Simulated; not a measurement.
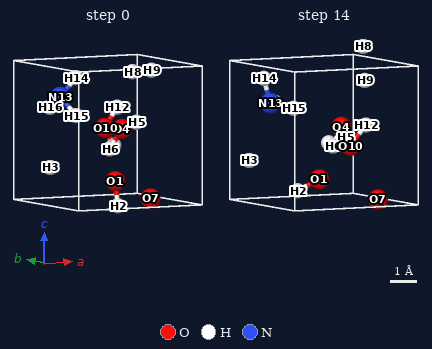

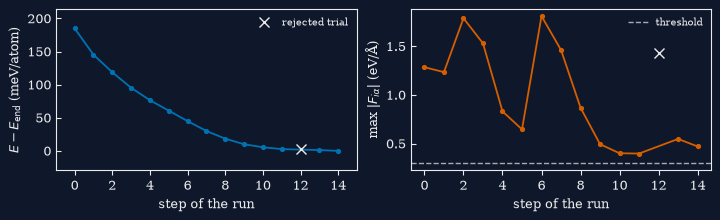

First and last geometry of a relaxation of an amorphous cell of composition H11NO4, with the history of the run. The picture is a ball-and-stick view of the cell of the calculation, seen from a free direction.

The cell holds 4 H2O + 1 NH3. The run prepares the start of a later molecular dynamics calculation, from a guessed geometry.

Level of theory: DFT PBE, scalar-relativistic, plane waves, PAW. Settings: plane-wave cutoff 420 eV; k-point mesh 1 × 1 × 1; occupations fermi dirac; smearing width 0.05 eV; no spin polarisation; atoms relaxed in a fixed cell; force threshold 0.3 eV/Å; at most 15 steps.

> Read the history and describe the run.

The relaxation stopped without meeting its thresholds, so the last structure isn't shown to be converged. It used up its limit of 15 steps. Over 13 accepted moves (14 points after the start) the energy falls by 185 meV per atom. The largest force component goes from 1.3 to 0.47 eV/Å. The line search rejected the trial step at point 12 of the run, counted from 0. The largest move is that of an H atom, 1.52 Å along [−2 1 1]. By element the largest moves are H 1.52 Å, O 1.35 Å, N 0.35 Å. The lattice vectors keep their values. Among the contacts that change: H–O 0.969 → 1.042 Å, H–O 0.969 → 0.991 Å, H–N 1.017 → 1.027 Å. Bond angles that change, for instance: H–O–H 104.0° → 107.6°, H–O–H 104.0° → 101.0°, H–O–H 104.0° → 106.6°.

Limits of the set-up: the program's low-accuracy preset was used; the periodic images lie only 5.4 Å apart, so the values are limited by the cell's size.

The PBE relaxation behind this (16 atoms in its input) lasted 14 s of wall time on one thread (processor not recorded). Command: `dft run input.yaml --threads 1 --pin off --max-ram 3072MiB --backend cpu --events-out ev --progress --plain --runs-dir out`. The program was a development build.
